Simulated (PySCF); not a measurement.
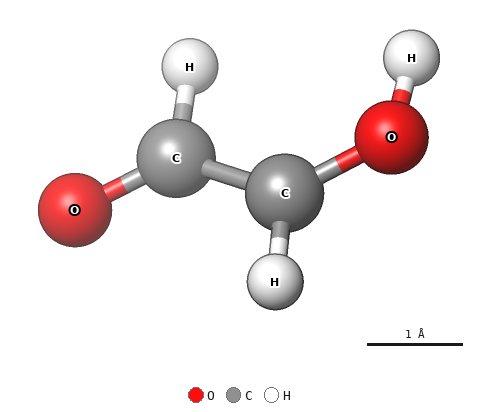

*The starting structure (ball-and-stick view, seen at a tilt).*

Bond lengths as drawn: C–C 1.42 Å, C–H 1.10 to 1.13 Å, C–O 1.20 to 1.28 Å and H–O 0.98 Å.

**Run report: C$_{2}$H$_{3}$O$_{2}$ (charge +1), geometry relaxation**

- system: C$_{2}$H$_{3}$O$_{2}$, charge +1, multiplicity 3
- method: PBE0-D3(BJ)/def2-SVP geometry optimisation, gas phase (PySCF 2.14.0)

The input
```
{"job": {"xc": "PBE0", "basis": "def2-SVP", "d3": "d3bj", "grid": 1, "kind": "geom"}, "charge": 1, "multiplicity": 3}
O      0.819275    -1.424847    -0.713587
C      0.435726    -0.532432     0.114626
C     -0.530397     0.501678    -0.037540
O     -0.905236     1.345106     0.734729
H      0.929703    -0.572943     1.093488
H     -1.006028     0.507667    -1.060062
H      0.451676    -1.494843    -1.616396
```

The first line tells a small driver script what to run in PySCF; the rest is the geometry in Å.

Machine: 1 CPU thread, shared host.

Launched with:
```bash
OMP_NUM_THREADS=1 python <driver script> task.json out
```

Output
```
step   0  E = -227.62429281  max force = 0.054419
step   1  E = -227.62893276  max force = 0.011513
step   2  E = -227.62314701  max force = 0.038370
step   3  E = -227.62666295  max force = 0.024928
step   4  E = -227.62844470  max force = 0.025789
step   5  E = -227.63031361  max force = 0.008605
step   6  E = -227.63007853  max force = 0.012839
step   7  E = -227.63067707  max force = 0.001108
step   8  E = -227.63072206  max force = 0.000762
step   9  E = -227.63072240  max force = 0.000372
optimisation converged
```

Trajectory as extended XYZ (Å, eV, eV/Å), 10 frames, from step=0 to step=9
```
7
Properties=species:S:1:pos:R:3:forces:R:3 step=0 energy=-6193.97250
O     0.8193   -1.4248   -0.7136    0.0014  -0.1966  -0.3924
C     0.4357   -0.5324    0.1146    0.1646   0.4736   1.2503
C    -0.5304    0.5017   -0.0375    0.7220  -2.3284  -2.7983
O    -0.9052    1.3451    0.7347   -0.6084   1.5483   1.5991
H     0.9297   -0.5729    1.0935    0.1219  -0.1447  -0.0049
H    -1.0060    0.5077   -1.0601   -0.2716   0.3957   0.1666
H     0.4517   -1.4948   -1.6164   -0.1299   0.2521   0.1796
7
Properties=species:S:1:pos:R:3:forces:R:3 step=1 energy=-6194.09876
O     1.0080   -1.2473   -0.7630    0.2312  -0.0349   0.0357
C     0.4743   -0.5383    0.1653   -0.5920  -0.2256  -0.5025
C    -0.6381    0.3059   -0.0726    0.5386   0.4827  -0.0051
O    -1.1004    1.0929    0.7789   -0.2849   0.0681   0.4313
H     0.8656   -0.6923    1.1735    0.1162   0.0669   0.1317
H    -1.0916    0.4955   -1.0723   -0.0099  -0.2695  -0.1199
H     0.6832   -1.0915   -1.6689    0.0009  -0.0877   0.0288
7
Properties=species:S:1:pos:R:3:forces:R:3 step=2 energy=-6193.94132
O     0.6870   -1.5351   -0.5986   -0.0588  -0.3628   0.4009
C     0.4397   -0.5543    0.1976    0.8470   0.1200  -1.5378
C    -0.3735    0.5112   -0.2391   -1.2810   0.5708   1.9731
O    -0.6861    1.4205    0.5935    0.3351   0.0255  -0.5277
H     1.0980   -0.4793    1.0721   -0.2966  -0.0713   0.2196
H    -1.0785    0.5285   -1.0969    0.3548  -0.1453  -0.3978
H     0.1149   -1.5685   -1.3852    0.0994  -0.1368  -0.1304
7
Properties=species:S:1:pos:R:3:forces:R:3 step=3 energy=-6194.03699
O     0.7058   -1.5581   -0.5968   -0.4310   0.1091   0.1238
C     0.4273   -0.5522    0.1568    1.2320   0.1715  -0.3324
C    -0.3891    0.5411   -0.1992   -1.2819  -0.0084   0.7885
O    -0.6988    1.4593    0.6134    0.4482  -0.1551  -0.3447
H     1.0743   -0.4847    1.0450   -0.3323  -0.0442   0.1143
H    -1.0837    0.5614   -1.0731    0.3184  -0.0161  -0.2332
H     0.1658   -1.6438   -1.4028    0.0466  -0.0569  -0.1163
7
Properties=species:S:1:pos:R:3:forces:R:3 step=4 energy=-6194.08548
O     0.5972   -1.6053   -0.5264    0.2015  -0.2428   0.1033
C     0.5180   -0.5224    0.1588   -1.3261   0.3985  -1.0885
C    -0.3952    0.5166   -0.2083    0.5734  -0.3548   0.4891
O    -0.6117    1.5284    0.4831    0.0705   0.4955   0.3939
H     1.1458   -0.4345    1.0346    0.3892   0.0056   0.4164
H    -0.9969    0.5564   -1.1356   -0.1000  -0.3329  -0.3471
H    -0.0554   -1.7167   -1.2446    0.1914   0.0308   0.0329
7
Properties=species:S:1:pos:R:3:forces:R:3 step=5 energy=-6194.13633
O     0.7390   -1.5151   -0.5848    0.1077  -0.2084   0.0788
C     0.4556   -0.5206    0.1726   -0.0632   0.3950  -0.1227
C    -0.4952    0.4817   -0.1533    0.3072  -0.4425  -0.1850
O    -0.7441    1.4651    0.5710   -0.1212   0.2414   0.1544
H     1.0427   -0.4359    1.0969   -0.0695  -0.1255  -0.0067
H    -1.0539    0.4551   -1.1171   -0.1138   0.0844   0.0470
H     0.2570   -1.6072   -1.4266   -0.0471   0.0555   0.0341
7
Properties=species:S:1:pos:R:3:forces:R:3 step=6 energy=-6194.12994
O     0.5681   -1.6424   -0.4527   -0.1034   0.1569  -0.0823
C     0.4581   -0.5111    0.1463    0.6414  -0.3471   0.5824
C    -0.3669    0.5555   -0.2390   -0.6602   0.1926  -0.1255
O    -0.5180    1.6050    0.4372    0.1414  -0.1082  -0.1833
H     1.0948   -0.4220    1.0461   -0.1892   0.0639  -0.2255
H    -1.0319    0.5154   -1.1413    0.1694   0.0712   0.1270
H    -0.0007   -1.7809   -1.2307    0.0006  -0.0294  -0.0927
7
Properties=species:S:1:pos:R:3:forces:R:3 step=7 energy=-6194.14622
O     0.6224   -1.6136   -0.4744   -0.0077   0.0341  -0.0130
C     0.4650   -0.5101    0.1631   -0.0103  -0.0155  -0.0003
C    -0.4136    0.5276   -0.2223   -0.0484  -0.0435   0.0570
O    -0.5755    1.5795    0.4402    0.0315   0.0294  -0.0097
H     1.0739   -0.4072    1.0692    0.0078   0.0163   0.0101
H    -1.0504    0.4861   -1.1354    0.0083  -0.0191  -0.0316
H     0.0817   -1.7426   -1.2750    0.0188  -0.0016  -0.0125
7
Properties=species:S:1:pos:R:3:forces:R:3 step=8 energy=-6194.14745
O     0.6391   -1.5987   -0.4969    0.0103  -0.0013   0.0043
C     0.4603   -0.5144    0.1668    0.0214  -0.0296   0.0054
C    -0.4283    0.5176   -0.2052   -0.0392   0.0281  -0.0392
O    -0.5888    1.5683    0.4594   -0.0101   0.0106   0.0080
H     1.0597   -0.4228    1.0811   -0.0027  -0.0003  -0.0022
H    -1.0588    0.4789   -1.1246    0.0153  -0.0046   0.0206
H     0.1203   -1.7090   -1.3147    0.0048  -0.0028   0.0031
7
Properties=species:S:1:pos:R:3:forces:R:3 step=9 energy=-6194.14746
O     0.6404   -1.5995   -0.4926    0.0124  -0.0017   0.0064
C     0.4593   -0.5134    0.1673   -0.0037   0.0135   0.0013
C    -0.4294    0.5190   -0.2084    0.0149  -0.0191   0.0092
O    -0.5896    1.5703    0.4555   -0.0121   0.0020  -0.0049
H     1.0567   -0.4189    1.0825   -0.0009  -0.0012  -0.0004
H    -1.0584    0.4764   -1.1270   -0.0084   0.0044  -0.0098
H     0.1247   -1.7139   -1.3116   -0.0022   0.0021  -0.0017
```

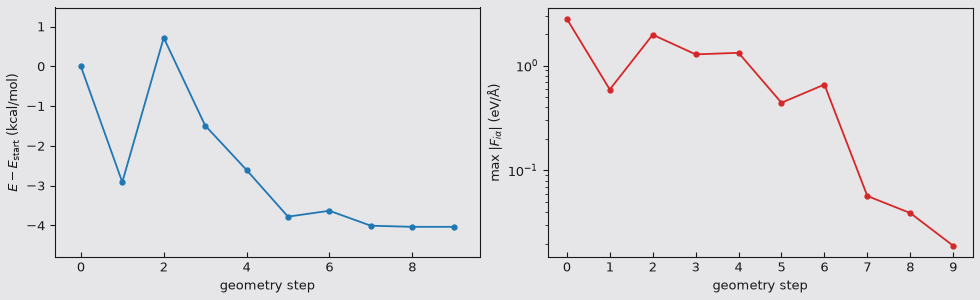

*Progress of the relaxation, step by step (steps are counted from 0).*

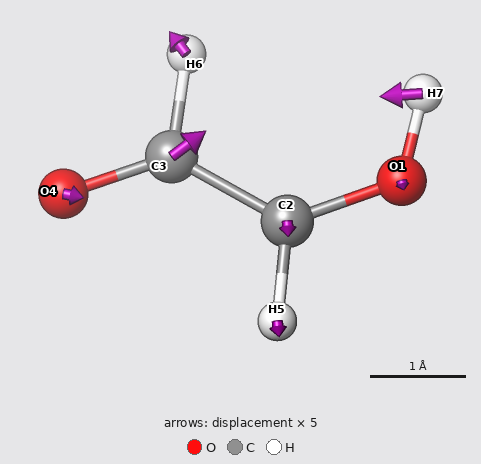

*The starting structure with the displacements as pink arrows, magnified 5 times (ball-and-stick view, seen at a tilt). The two geometries are laid on each other by the best rigid fit.*

The largest moves after the best rigid fit, 0.093 Å, are those of C3 and H7. By element the largest moves are H 0.093 Å, C 0.093 Å, O 0.046 Å. Among the contacts that change: C3–O4 1.203 → 1.254 Å, C3–H6 1.128 → 1.114 Å, C2–C3 1.423 → 1.413 Å, O1–C2 1.277 → 1.284 Å. Among the angles that change: C2–C3–H6 112.8° → 123.1°, C2–C3–O4 130.7° → 123.5°, C2–O1–H7 122.4° → 117.2°. After 9 geometry steps the energy has fallen by 4.03 kcal/mol. Largest force component: 2.8 eV/Å at the start, 0.019 eV/Å at the end. (Atoms are counted from 1 in the order of the input.)

Summary

| quantity | value |
| --- | --- |
| outcome | converged |
| total energy | −227.630722 hartree |
| ⟨S²⟩ | 2.009 |
| point group | Cs |
| wall time | 23 s |
| peak memory | 0.35 GiB |

Hardware: one thread of Arm Neoverse V1. The machine was shared with other jobs.
